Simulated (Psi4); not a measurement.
Run report: CH₇B₂FSi, single-point calculation

The run: single-point calculation of CH₇B₂FSi. Method and program: MP2/def2-TZVP, RHF (Psi4 1.11).

The geometry comes from this level: PBE0-D4/def2-TZVP.

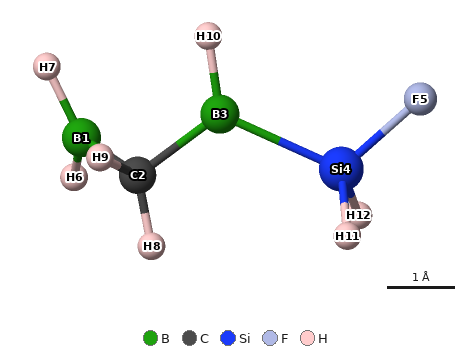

**Figure 1.** The input geometry (ball-and-stick view, seen at a tilt; atoms are numbered from 1 in the order of the input). Bond lengths as drawn: B–C 1.55 to 1.56 Å, B–H 1.20 Å, B–Si 2.01 Å, C–H 1.09 to 1.11 Å, F–Si 1.61 Å and H–Si 1.49 Å.

### Input file (ch7b2fsi.py)
```python
import psi4

psi4.set_memory('1600 MB')
psi4.set_num_threads(1)
psi4.set_output_file('ch7b2fsi.out', False)

geom = psi4.geometry("""
0 1
B     -0.096800     1.580400     1.453500
C      0.294300     0.130800     1.074300
B      0.540500     0.076900    -0.461800
Si    -0.419900    -1.308700    -1.552200
F     -0.070700    -1.264600    -3.120400
H     -1.195800     1.841100     1.848600
H      0.699900     2.462200     1.316500
H     -0.342600    -0.657200     1.476800
H      1.338400     0.021300     1.425400
H      1.303700     0.861800    -0.948600
H     -0.080300    -2.673800    -1.059300
H     -1.893800    -1.125500    -1.418800
symmetry c1
""")

psi4.set_options({
    'basis': 'def2-TZVP',
    'reference': 'rhf',
    'scf_type': 'df',
    'num_frozen_docc': 9,
    'guess': 'core',
})

e, wfn = psi4.energy("mp2", return_wfn=True)
print(f'total energy {e:.8f} hartree = {e * 27.211386:.5f} eV')
for k, v in sorted(psi4.core.scalar_variables().items()):
    print(f'{k:45s} {v:18.10f}')
```

Launch command:
```bash
python ch7b2fsi.py
```

### Output
```
Psi4 1.11 release

   => Loading Basis Set <=

    Name: DEF2-TZVP
    Role: ORBITAL
    Keyword: BASIS

         ---------------------------------------------------------
                                   SCF
                              RHF Reference
                        1 Threads,   1525 MiB Core
         ---------------------------------------------------------

  ==> Geometry <==

    Molecular point group: c1
    Full point group: C1

    Geometry (in Angstrom), charge = 0, multiplicity = 1:

       Center              X                  Y                   Z               Mass
    ------------   -----------------  -----------------  -----------------  -----------------
         B           -0.041761105907     2.035691719346     2.319357169338    11.009305360000
         C            0.349338894093     0.586091719346     1.940157169338    12.000000000000
         B            0.595538894093     0.532191719346     0.404057169338    11.009305360000
         SI          -0.364861105907    -0.853408280654    -0.686342830662    27.976926534650
         F           -0.015661105907    -0.809308280654    -2.254542830662    18.998403162730
         H           -1.140761105907     2.296391719346     2.714457169338     1.007825032230
         H            0.754938894093     2.917491719346     2.182357169338     1.007825032230
         H           -0.287561105907    -0.201908280654     2.342657169338     1.007825032230
         H            1.393438894093     0.476591719346     2.291257169338     1.007825032230
         H            1.358738894093     1.317091719346    -0.082742830662     1.007825032230
         H           -0.025261105907    -2.218508280654    -0.193442830662     1.007825032230
         H           -1.838761105907    -0.670208280654    -0.552942830662     1.007825032230

  Running in c1 symmetry.

  Rotational constants: A =      0.41390  B =      0.04986  C =      0.04810 [cm^-1]
  Rotational constants: A =  12408.47488  B =   1494.72715  C =   1441.96096 [MHz]
  Nuclear repulsion =  188.639089375890194

  Charge       = 0
  Multiplicity = 1
  Electrons    = 46
  Nalpha       = 23
  Nbeta        = 23

  ==> Algorithm <==

  SCF Algorithm Type is DF.
  DIIS enabled.
  MOM disabled.
  Fractional occupation disabled.
  Guess Type is CORE.
  Energy threshold   = 1.00e-08
  Density threshold  = 1.00e-08
  Integral threshold = 1.00e-12

  ==> Primary Basis <==

  Basis Set: DEF2-TZVP
    Blend: DEF2-TZVP
    Number of shells: 85
    Number of basis functions: 203
    Number of Cartesian functions: 228
    Spherical Harmonics?: true
    Max angular momentum: 3

   => Loading Basis Set <=

    Name: (DEF2-TZVP AUX)
    Role: JKFIT
    Keyword: DF_BASIS_SCF

  ==> Integral Setup <==

  DFHelper Memory: AOs need 0.169 GiB; user supplied 1.118 GiB.
  SCF_SUBTYPE=INCORE selected. In-core MEM_DF algorithm will be used.
  Using in-core AOs.

  ==> MemDFJK: Density-Fitted J/K Matrices <==

    J tasked:                   Yes
    K tasked:                   Yes
    wK tasked:                   No
    Memory [MiB]:              1144
    Algorithm:                 Core
    Schwarz Cutoff:           1E-12
    Mask sparsity (%):       7.6682
    Fitting Condition:        1E-10

   => Auxiliary Basis Set <=

  Basis Set: (DEF2-TZVP AUX)
    Blend: DEF2-UNIVERSAL-JKFIT
    Number of shells: 180
    Number of basis functions: 556
    Number of Cartesian functions: 655
    Spherical Harmonics?: true
    Max angular momentum: 4

  Minimum eigenvalue in the overlap matrix is 3.6867090905E-04.
  Reciprocal condition number of the overlap matrix is 4.1846608876E-05.
    Using symmetric orthogonalization.

  ==> Pre-Iterations <==

  SCF Guess: Core (One-Electron) Hamiltonian.

   -------------------------------------------------------
    Irrep   Nso     Nmo     Nalpha   Nbeta   Ndocc  Nsocc
   -------------------------------------------------------
     A        203     203      23      23      23       0
   -------------------------------------------------------
    Total     203     203      23      23      23       0
   -------------------------------------------------------

  ==> Iterations <==

                           Total Energy        Delta E     RMS |[F,P]|

   @DF-RHF iter   1:  -323.04051741775334   -3.23041e+02   8.45093e-02 DIIS/ADIIS
   @DF-RHF iter   2:  -237.99857646532337    8.50419e+01   5.92217e-02 DIIS/ADIIS
   @DF-RHF iter   3:  -443.04155771561898   -2.05043e+02   2.32101e-02 DIIS/ADIIS
   @DF-RHF iter   4:  -413.67379838840526    2.93678e+01   3.38490e-02 DIIS/ADIIS
   @DF-RHF iter   5:  -473.32301124242969   -5.96492e+01   1.16051e-02 DIIS/ADIIS
   @DF-RHF iter   6:  -471.78930287375141    1.53371e+00   1.77846e-02 DIIS/ADIIS
   @DF-RHF iter   7:  -479.68672335530221   -7.89742e+00   1.86947e-03 DIIS/ADIIS
   @DF-RHF iter   8:  -479.78174246459923   -9.50191e-02   6.08198e-04 DIIS/ADIIS
   @DF-RHF iter   9:  -479.79407069166473   -1.23282e-02   2.05659e-04 DIIS/ADIIS
   @DF-RHF iter  10:  -479.79616930104947   -2.09861e-03   6.14134e-05 DIIS
   @DF-RHF iter  11:  -479.79643840210662   -2.69101e-04   2.25472e-05 DIIS
   @DF-RHF iter  12:  -479.79648811310523   -4.97110e-05   1.07434e-05 DIIS
   @DF-RHF iter  13:  -479.79649947132322   -1.13582e-05   4.23973e-06 DIIS
   @DF-RHF iter  14:  -479.79650178205304   -2.31073e-06   1.41098e-06 DIIS
   @DF-RHF iter  15:  -479.79650201639316   -2.34340e-07   4.78215e-07 DIIS
   @DF-RHF iter  16:  -479.79650204270672   -2.63136e-08   1.31591e-07 DIIS
   @DF-RHF iter  17:  -479.79650204436308   -1.65636e-09   4.04733e-08 DIIS
   @DF-RHF iter  18:  -479.79650204448694   -1.23862e-10   1.11680e-08 DIIS
   @DF-RHF iter  19:  -479.79650204449644   -9.49285e-12   2.91395e-09 DIIS
  Energy and wave function converged.

  ==> Post-Iterations <==

    Orbital Energies [Eh]
    ---------------------

    Doubly Occupied:

       1A    -68.794937     2A    -26.273784     3A    -11.204336
       4A     -7.617740     5A     -7.610822     6A     -6.142003
       7A     -4.249052     8A     -4.248300     9A     -4.247906
      10A     -1.573683    11A     -0.980268    12A     -0.768091
      13A     -0.685458    14A     -0.669830    15A     -0.657185
      16A     -0.652241    17A     -0.625534    18A     -0.574409
      19A     -0.507604    20A     -0.490958    21A     -0.478172
      22A     -0.471225    23A     -0.405655

    Virtual:

      24A      0.041105    25A      0.084259    26A      0.112843
      27A      0.124059    28A      0.144001    29A      0.156338
      30A      0.174149    31A      0.181817    32A      0.189678
      33A      0.216998    34A      0.231814    35A      0.234035
      36A      0.243570    37A      0.258532    38A      0.275663
      39A      0.291658    40A      0.294678    41A      0.312309
      42A      0.318809    43A      0.320979    44A      0.332385
      45A      0.379882    46A      0.392446    47A      0.425554
      48A      0.433752    49A      0.458615    50A      0.475046
      51A      0.491259    52A      0.510157    53A      0.524750
      54A      0.528725    55A      0.551938    56A      0.578823
      57A      0.587830    58A      0.611437    59A      0.630156
      60A      0.638722    61A      0.656749    62A      0.697000
      63A      0.725786    64A      0.733005    65A      0.765490
      66A      0.774796    67A      0.800475    68A      0.826824
      69A      0.843821    70A      0.851749    71A      0.880943
      72A      0.892913    73A      0.911370    74A      0.924046
      75A      0.954697    76A      0.959861    77A      0.993836
      78A      1.012934    79A      1.066051    80A      1.089099
      81A      1.129113    82A      1.148528    83A      1.157519
      84A      1.165336    85A      1.186157    86A      1.225665
      87A      1.236263    88A      1.258521    89A      1.262644
      90A      1.283266    91A      1.295940    92A      1.322810
      93A      1.336456    94A      1.375262    95A      1.392106
      96A      1.432226    97A      1.463322    98A      1.490048
      99A      1.505571   100A      1.551298   101A      1.616319
     102A      1.623070   103A      1.653814   104A      1.730719
     105A      1.754740   106A      1.777819   107A      1.814778
     108A      1.858194   109A      1.935693   110A      1.946337
     111A      1.961882   112A      1.986811   113A      2.015014
     114A      2.022189   115A      2.051637   116A      2.057107
     117A      2.075333   118A      2.084711   119A      2.114550
     120A      2.128813   121A      2.142634   122A      2.149655
     123A      2.160236   124A      2.187967   125A      2.209211
     126A      2.229380   127A      2.252475   128A      2.268961
     129A      2.307731   130A      2.343733   131A      2.383360
     132A      2.399762   133A      2.407220   134A      2.441187
     135A      2.464994   136A      2.480297   137A      2.498947
     138A      2.538556   139A      2.573635   140A      2.606263
     141A      2.647265   142A      2.664364   143A      2.684746
     144A      2.710036   145A      2.745642   146A      2.754388
     147A      2.786127   148A      2.794123   149A      2.838103
     150A      2.879394   151A      2.891486   152A      2.928388
     153A      2.944332   154A      2.979660   155A      3.050643
     156A      3.083271   157A      3.101164   158A      3.155028
     159A      3.183081   160A      3.253116   161A      3.257919
     162A      3.279558   163A      3.308799   164A      3.351921
     165A      3.389712   166A      3.571313   167A      3.665143
     168A      3.702810   169A      3.807519   170A      3.812191
     171A      3.857421   172A      3.942491   173A      3.996080
     174A      4.019694   175A      4.123034   176A      4.158730
     177A      4.179738   178A      4.200133   179A      4.254775
     180A      4.312340   181A      4.518381   182A      4.716400
     183A      4.800687   184A      6.726929   185A      6.848659
     186A      6.954957   187A      7.411926   188A      7.413759
     189A      7.429231   190A      7.431135   191A      7.466789
     192A      7.495165   193A      7.761968   194A      8.952045
     195A      8.957187   196A      9.202206   197A      9.226974
     198A      9.387524   199A     11.885975   200A     15.401586
     201A     15.575750   202A     23.522465   203A     58.765258

    Final Occupation by Irrep:
              A
    DOCC [    23 ]
    NA   [    23 ]
    NB   [    23 ]

  @DF-RHF Final Energy:  -479.79650204449644

   => Energetics <=

    Nuclear Repulsion Energy =            188.6390893758901939
    One-Electron Energy =               -1037.0127991298713823
    Two-Electron Energy =                 368.5772077094847532
    Total Energy =                       -479.7965020444964352

Computation Completed

Properties will be evaluated at   0.000000,   0.000000,   0.000000 [a0]

Properties computed using the SCF density matrix

 Multipole Moments:

 ------------------------------------------------------------------------------------
     Multipole            Electronic (a.u.)      Nuclear  (a.u.)        Total (a.u.)
 ------------------------------------------------------------------------------------

 L = 1.  Multiply by 2.5417464519 to convert [e a0] to [Debye]
 Dipole X            :          0.4642777           -0.3199512            0.1443265
 Dipole Y            :         -1.9416018            1.9679969            0.0263951
 Dipole Z            :         -6.8634737            7.6721554            0.8086817
 Magnitude           :                                                    0.8218837

 ------------------------------------------------------------------------------------

	total time  =          3 seconds =       0.05 minutes

  //>>>>>>>>>>>>>>>>>>>>>>>>>>>>>>>>>>>//
  //               DFMP2               //
  //<<<<<<<<<<<<<<<<<<<<<<<<<<<<<<<<<<<//

   => Loading Basis Set <=

    Name: (DEF2-TZVP AUX)
    Role: RIFIT
    Keyword: DF_BASIS_MP2

	 --------------------------------------------------------
	                          DF-MP2
	      2nd-Order Density-Fitted Moller-Plesset Theory
	              RMP2 Wavefunction,   1 Threads

	 --------------------------------------------------------

   => Auxiliary Basis Set <=

  Basis Set: (DEF2-TZVP AUX)
    Blend: DEF2-TZVP-RI
    Number of shells: 166
    Number of basis functions: 522
    Number of Cartesian functions: 638
    Spherical Harmonics?: true
    Max angular momentum: 4

	 --------------------------------------------------------
	                 NBF =   203, NAUX =   522
	 --------------------------------------------------------
	   CLASS    FOCC     OCC    AOCC    AVIR     VIR    FVIR
	   PAIRS       9      23      14     180     180       0
	 --------------------------------------------------------

	-----------------------------------------------------------
	 ==================> DF-MP2 Energies <====================
	-----------------------------------------------------------
	 Reference Energy          =    -479.7965020444964352 [Eh]
	 Singles Energy            =      -0.0000000000000000 [Eh]
	 Same-Spin Energy          =      -0.1563521699644840 [Eh]
	 Opposite-Spin Energy      =      -0.5664964331219619 [Eh]
	 Correlation Energy        =      -0.7228486030864458 [Eh]
	 Total Energy              =    -480.5193506475828826 [Eh]
	-----------------------------------------------------------
	 ================> DF-SCS-MP2 Energies <==================
	-----------------------------------------------------------
	 SCS Same-Spin Scale       =       0.3333333333333333 [-]
	 SCS Opposite-Spin Scale   =       1.2000000000000000 [-]
	 SCS Same-Spin Energy      =      -0.0521173899881613 [Eh]
	 SCS Opposite-Spin Energy  =      -0.6797957197463542 [Eh]
	 SCS Correlation Energy    =      -0.7319131097345155 [Eh]
	 SCS Total Energy          =    -480.5284151542309701 [Eh]
	-----------------------------------------------------------

	total time  =          1 seconds =       0.02 minutes
```

### Standard output
```
total energy -480.51935065 hartree = -13075.59753 eV
CURRENT CORRELATION ENERGY                         -0.7228486031
CURRENT ENERGY                                   -480.5193506476
CURRENT REFERENCE ENERGY                         -479.7965020445
CUSTOM SCS-MP2 CORRELATION ENERGY                  -0.7319131097
CUSTOM SCS-MP2 TOTAL ENERGY                      -480.5284151542
DD SOLVATION ENERGY                                 0.0000000000
HF KINETIC ENERGY                                 479.7493715918
HF POTENTIAL ENERGY                              -959.5458736363
HF TOTAL ENERGY                                  -479.7965020445
HF VIRIAL RATIO                                     2.0000982397
MP2 CORRELATION ENERGY                             -0.7228486031
MP2 DOUBLES ENERGY                                 -0.7228486031
MP2 OPPOSITE-SPIN CORRELATION ENERGY               -0.5664964331
MP2 SAME-SPIN CORRELATION ENERGY                   -0.1563521700
MP2 SINGLES ENERGY                                 -0.0000000000
MP2 TOTAL ENERGY                                 -480.5193506476
NUCLEAR REPULSION ENERGY                          188.6390893759
ONE-ELECTRON ENERGY                             -1037.0127991299
PCM POLARIZATION ENERGY                             0.0000000000
PE ENERGY                                           0.0000000000
SCF ITERATION ENERGY                             -479.7965020445
SCF ITERATIONS                                     19.0000000000
SCF TOTAL ENERGY                                 -479.7965020445
SCS-MP2 CORRELATION ENERGY                         -0.7319131097
SCS-MP2 TOTAL ENERGY                             -480.5284151542
TWO-ELECTRON ENERGY                               368.5772077095
```

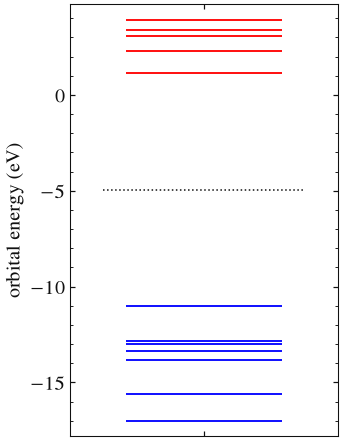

**Figure 2.** Orbital energies near the frontier (SCF reference); the dotted line parts filled from empty levels, and levels within 0.02 eV of each other stand side by side. Highest filled −11.04 eV, lowest empty 1.12 eV, 12.16 eV apart.

### Summary

- outcome: converged
- total energy: −480.519351 hartree
- SCF energy: −479.796502 hartree
- MP2 energy: −480.519351 hartree
- correlation energy: −0.722849 hartree
- basis functions: 203
- HOMO of the SCF reference: −11.04 eV
- LUMO of the SCF reference: 1.12 eV
- hardware: 1 thread of AMD EPYC (Zen 5), 16 GiB of memory available, shared host
- wall time: 5.7 s
- peak memory: 0.41 GiB
